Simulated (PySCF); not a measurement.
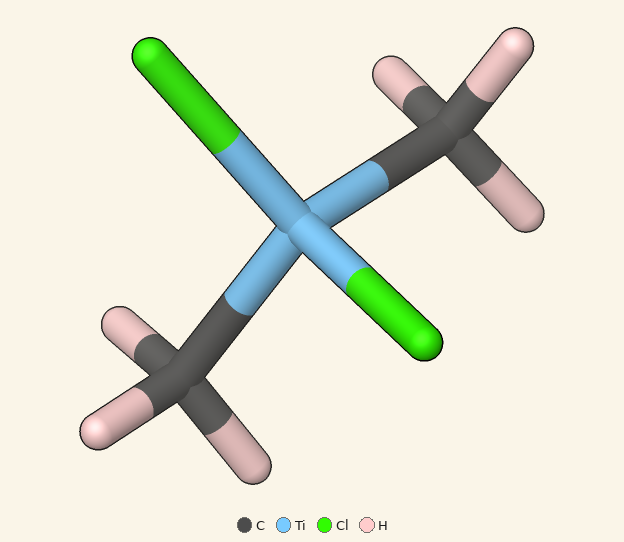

The species is neutral and a spin singlet. Computed geometry: GFN2-xTB optimisation. No frequency run is at hand to confirm it as a minimum. Level of theory: CAM-B3LYP/def2-SVPD, gas phase (PySCF 2.14.0). Excitations: vertical, linear response.

Predict the main results.

The species is C₂H₆Cl₂Ti (`[CH3][Ti]([CH3])([Cl])[Cl]`).
- dipole moment: 1.88 D
- HOMO energy (Kohn–Sham orbital): −10.01 eV
- LUMO energy (Kohn–Sham orbital): −1.52 eV
- HOMO–LUMO gap: 8.49 eV
- mean static polarisability: 92.9 bohr³
- lowest vertical singlet excitation: 3.49 eV
- its oscillator strength: 0.000

The geometry is semi-empirical. Around Ti such bond lengths and angles can be off by a tenth of an ångström or more and by several degrees, and values that hang on the shape move with them.

Timing: the TDDFT CAM-B3LYP/def2-SVPD run behind this (11 atoms in its input) took 33 s on one thread (processor not recorded).
